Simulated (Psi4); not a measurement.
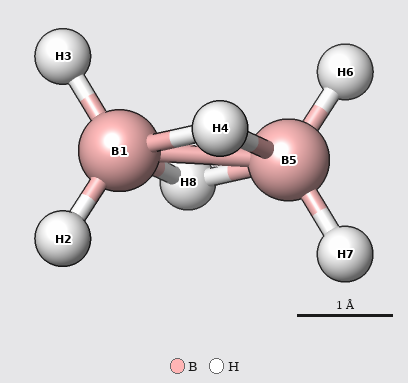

Fig. 1: The input geometry (ball-and-stick view, seen at a tilt; atoms are numbered from 1 in the order of the input).

## B$_{2}$H$_{6}$: field calculation

The run: field calculation of B$_{2}$H$_{6}$. Method and program: tau-HCTHh/def2-TZVP, RKS, DKH3, in an applied electric field (Psi4 1.11).

The geometry comes from this level: GFN2-xTB.

## Input file (job.py)
```python
import psi4

psi4.set_memory('1600 MB')
psi4.set_num_threads(1)
psi4.set_output_file('output.dat', False)

with open('b2h6.xyz') as f:
    atoms = ''.join(f.readlines()[2:])
geom = psi4.geometry('0 1\n' + atoms + 'symmetry c1\nno_reorient\nno_com')

psi4.set_options({
    'perturb_h': True,
    'perturb_with': 'dipole',
    'perturb_dipole': [0.0, 0.0, 0.001],
    'screening': 'density',
    'relativistic': 'dkh',
    'dkh_order': 3,
})

energy_value, wavefunction = psi4.energy('t-hcthh/def2-TZVP', return_wfn=True)
print(f't-hcthh/def2-TZVP energy: {energy_value:.10f} Eh')
```

## File b2h6.xyz
```
8
B2H6
B      0.512330    -0.651880     0.361590
H      1.348300    -1.184480    -0.267850
H      0.361730    -0.994490     1.474260
H      0.629670     0.651070     0.285640
B     -0.512660     0.652050    -0.361420
H     -1.347930     1.185240     0.267880
H     -0.360500     0.994270    -1.473760
H     -0.630940    -0.651780    -0.286340
```

Machine: 1 thread of Intel Xeon (Sapphire Rapids), 64 GiB of memory available, shared host.

Launched with:
```bash
python job.py
```

## Log
```
Psi4 1.11 release

Relativistic analytic gradients are not implemented yet, re-routing to finite differences.

   => Loading Basis Set <=

    Name: DEF2-TZVP
    Role: ORBITAL
    Keyword: BASIS

         ---------------------------------------------------------
                                   SCF
                              RKS Reference
                        1 Threads,   1525 MiB Core
         ---------------------------------------------------------

  ==> Geometry <==

    Molecular point group: c1
    Full point group: C1

    Geometry (in Angstrom), charge = 0, multiplicity = 1:

       Center              X                  Y                   Z               Mass
    ------------   -----------------  -----------------  -----------------  -----------------
         B            0.512330000000    -0.651880000000     0.361590000000    11.009305360000
         H            1.348300000000    -1.184480000000    -0.267850000000     1.007825032230
         H            0.361730000000    -0.994490000000     1.474260000000     1.007825032230
         H            0.629670000000     0.651070000000     0.285640000000     1.007825032230
         B           -0.512660000000     0.652050000000    -0.361420000000    11.009305360000
         H           -1.347930000000     1.185240000000     0.267880000000     1.007825032230
         H           -0.360500000000     0.994270000000    -1.473760000000     1.007825032230
         H           -0.630940000000    -0.651780000000    -0.286340000000     1.007825032230

  Running in c1 symmetry.

  Rotational constants: A =      2.85857  B =      0.58054  C =      0.53870 [cm^-1]
  Rotational constants: A =  85697.69112  B =  17404.25195  C =  16149.95564 [MHz]
  Nuclear repulsion =   31.952012444409242

  Charge       = 0
  Multiplicity = 1
  Electrons    = 16
  Nalpha       = 8
  Nbeta        = 8

  ==> Algorithm <==

  SCF Algorithm Type is DF.
  DIIS enabled.
  MOM disabled.
  Fractional occupation disabled.
  Guess Type is SAD.
  Energy threshold   = 1.00e-06
  Density threshold  = 1.00e-06
  Integral threshold = 1.00e-12

  ==> Primary Basis <==

  Basis Set: DEF2-TZVP
    Blend: DEF2-TZVP
    Number of shells: 46
    Number of basis functions: 98
    Number of Cartesian functions: 108
    Spherical Harmonics?: true
    Max angular momentum: 3

  ==> DFT Potential <==

   => LibXC <=

    Version 7.1.2

   => Composite Functional: T-HCTHH <=

    Hybrid Tau HCTH Meta-GGA XC Functional

    Deriv               =              1
    GGA                 =           TRUE
    Meta                =           TRUE

    Exchange Hybrid     =           TRUE
    MP2 Hybrid          =          FALSE

   => Exchange Functionals <=

    1.0000   XC_HYB_MGGA_X_TAU_HCTH

   => Exact (HF) Exchange <=

    0.1500               HF

   => Correlation Functionals <=

    1.0000   XC_GGA_C_HYB_TAU_HCTH

   => LibXC Density Thresholds  <==

    XC_GGA_C_HYB_TAU_HCTH:  1.00E-14
    XC_HYB_MGGA_X_TAU_HCTH:  1.00E-15

   => Molecular Quadrature <=

    Radial Scheme          =       TREUTLER
    Pruning Scheme         =           NONE
    Nuclear Scheme         =       TREUTLER

    Blocking Scheme        =         OCTREE
    BS radius alpha        =              1
    Pruning alpha          =              1
    Radial Points          =             75
    Spherical Points       =            302
    Total Points           =         173264
    Total Blocks           =           1339
    Max Points             =            256
    Max Functions          =             98
    Weights Tolerance      =       1.00E-15

   => Loading Basis Set <=

    Name: (DEF2-TZVP AUX)
    Role: JKFIT
    Keyword: DF_BASIS_SCF

   => Loading Basis Set <=

    Name: (DEF2-TZVP AUX)
    Role: DECON
    Keyword: BASIS_RELATIVISTIC

  ==> Integral Setup <==

  DFHelper Memory: AOs need 0.021 GiB; user supplied 0.021 GiB.
  SCF_SUBTYPE=INCORE selected. In-core MEM_DF algorithm will be used.
  Using in-core AOs.

  ==> MemDFJK: Density-Fitted J/K Matrices <==

    J tasked:                   Yes
    K tasked:                   Yes
    wK tasked:                   No
    Memory [MiB]:                21
    Algorithm:                 Core
    Schwarz Cutoff:           1E-12
    Mask sparsity (%):       0.0208
    Fitting Condition:        1E-10

   => Auxiliary Basis Set <=

  Basis Set: (DEF2-TZVP AUX)
    Blend: DEF2-UNIVERSAL-JKFIT
    Number of shells: 86
    Number of basis functions: 258
    Number of Cartesian functions: 298
    Spherical Harmonics?: true
    Max angular momentum: 4

  Cached 50.0% of DFT collocation blocks in 0.578 [GiB].

  Perturbing V by 0.001000 mu(z).
    Computing 3-order Douglas-Kroll-Hess integrals.
    Adding Douglas-Kroll-Hess corrections to the potential integrals.
  Minimum eigenvalue in the overlap matrix is 3.7891732278E-04.
  Reciprocal condition number of the overlap matrix is 4.3405324194E-05.
    Using symmetric orthogonalization.

  ==> Pre-Iterations <==

  SCF Guess: Superposition of Atomic Densities via on-the-fly atomic UHF (no occupation information).

   -------------------------
    Irrep   Nso     Nmo
   -------------------------
     A         98      98
   -------------------------
    Total      98      98
   -------------------------

  ==> Iterations <==

                           Total Energy        Delta E     RMS |[F,P]|

   @DF-RKS iter SAD:   -52.72099155263592   -5.27210e+01   0.00000e+00
   @DF-RKS iter   1:   -53.15524260502245   -4.34251e-01   5.04592e-03 ADIIS/DIIS
   @DF-RKS iter   2:   -53.21269691500236   -5.74543e-02   4.06130e-03 ADIIS/DIIS
   @DF-RKS iter   3:   -53.32166764624640   -1.08971e-01   2.26978e-04 ADIIS/DIIS
   @DF-RKS iter   4:   -53.32200018070360   -3.32534e-04   5.76842e-05 DIIS
   @DF-RKS iter   5:   -53.32202202327768   -2.18426e-05   2.83560e-06 DIIS
   @DF-RKS iter   6:   -53.32202204966588   -2.63882e-08   1.74298e-06 DIIS
   @DF-RKS iter   7:   -53.32202206848613   -1.88203e-08   4.51757e-07 DIIS
  Energy and wave function converged.

  ==> Post-Iterations <==

   Electrons on quadrature grid:
      Ntotal   =   16.0000575794 ; deviation = 5.758e-05

    Orbital Energies [Eh]
    ---------------------

    Doubly Occupied:

       1A     -6.707331     2A     -6.706532     3A     -0.656740
       4A     -0.462846     5A     -0.417220     6A     -0.380816
       7A     -0.378378     8A     -0.325436

    Virtual:

       9A     -0.052706    10A      0.038036    11A      0.072491
      12A      0.073868    13A      0.077336    14A      0.107226
      15A      0.118135    16A      0.119650    17A      0.133882
      18A      0.146780    19A      0.171440    20A      0.181583
      21A      0.225521    22A      0.264702    23A      0.269559
      24A      0.273531    25A      0.319285    26A      0.378440
      27A      0.393204    28A      0.402089    29A      0.437136
      30A      0.460303    31A      0.534173    32A      0.565671
      33A      0.618293    34A      0.630534    35A      0.659176
      36A      0.679123    37A      0.702679    38A      0.722316
      39A      0.769960    40A      0.772490    41A      0.790269
      42A      0.792571    43A      0.890325    44A      0.917010
      45A      0.919180    46A      0.936951    47A      1.236248
      48A      1.343424    49A      1.353774    50A      1.422511
      51A      1.471155    52A      1.505699    53A      1.562624
      54A      1.598692    55A      1.625674    56A      1.642509
      57A      1.682398    58A      1.683661    59A      1.689587
      60A      1.717937    61A      1.751928    62A      1.798950
      63A      1.853741    64A      1.856924    65A      1.905036
      66A      1.939395    67A      1.946565    68A      2.009726
      69A      2.050792    70A      2.175186    71A      2.209280
      72A      2.244510    73A      2.305110    74A      2.325721
      75A      2.362625    76A      2.381683    77A      2.461593
      78A      2.515271    79A      2.560835    80A      2.575193
      81A      2.638221    82A      2.664984    83A      2.895510
      84A      2.905922    85A      2.944635    86A      2.974929
      87A      3.024303    88A      3.025309    89A      3.098790
      90A      3.134469    91A      3.169957    92A      3.244014
      93A      3.268630    94A      3.295504    95A      3.485621
      96A      3.620237    97A     14.591826    98A     14.652531

    Final Occupation by Irrep:
              A
    DOCC [     8 ]
    NA   [     8 ]
    NB   [     8 ]

  @DF-RKS Final Energy:   -53.32202206848613

   => Energetics <=

    Nuclear Repulsion Energy =             31.9520124444092417
    One-Electron Energy =                -132.0719180750761836
    Two-Electron Energy =                  55.6940335570654170
    DFT Exchange-Correlation Energy =      -8.8961499948846061
    Empirical Dispersion Energy =           0.0000000000000000
    VV10 Nonlocal Energy =                  0.0000000000000000
    Total Energy =                        -53.3220220684861346

Computation Completed

Properties will be evaluated at   0.000000,   0.000000,   0.000000 [a0]

Properties computed using the SCF density matrix

 Multipole Moments:

 ------------------------------------------------------------------------------------
     Multipole            Electronic (a.u.)      Nuclear  (a.u.)        Total (a.u.)
 ------------------------------------------------------------------------------------

 L = 1.  Multiply by 2.5417464519 to convert [e a0] to [Debye]
 Dipole X            :          0.0011713           -0.0024944           -0.0013231
 Dipole Y            :          0.0025687            0.0012850            0.0038537
 Dipole Z            :         -0.0331200            0.0012850           -0.0318350
 Magnitude           :                                                    0.0320947

 ------------------------------------------------------------------------------------

	total time  =         10 seconds =       0.17 minutes
```

## Standard output
```
t-hcthh/def2-TZVP energy: -53.3220220685 Eh
```

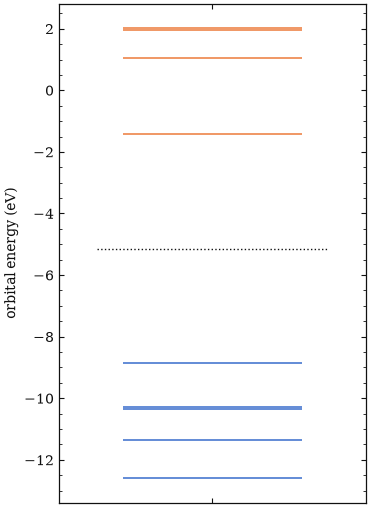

Fig. 2: Orbital energies near the frontier; the dotted line parts filled from empty levels, and levels within 0.02 eV of each other stand side by side. Highest filled −8.86 eV, lowest empty −1.43 eV, 7.43 eV apart.

## Summary

```json
{"quantity": "outcome", "value": "converged"}
{"quantity": "total energy", "value": "−53.322022 hartree"}
{"quantity": "basis functions", "value": "98"}
{"quantity": "HOMO", "value": "−8.86 eV"}
{"quantity": "LUMO", "value": "−1.43 eV"}
{"quantity": "dipole moment", "value": "0.08 D"}
{"quantity": "wall time", "value": "12 s"}
{"quantity": "peak memory", "value": "0.82 GiB"}
```

## Remarks

Settings chosen away from the usual ones: screening set to density.
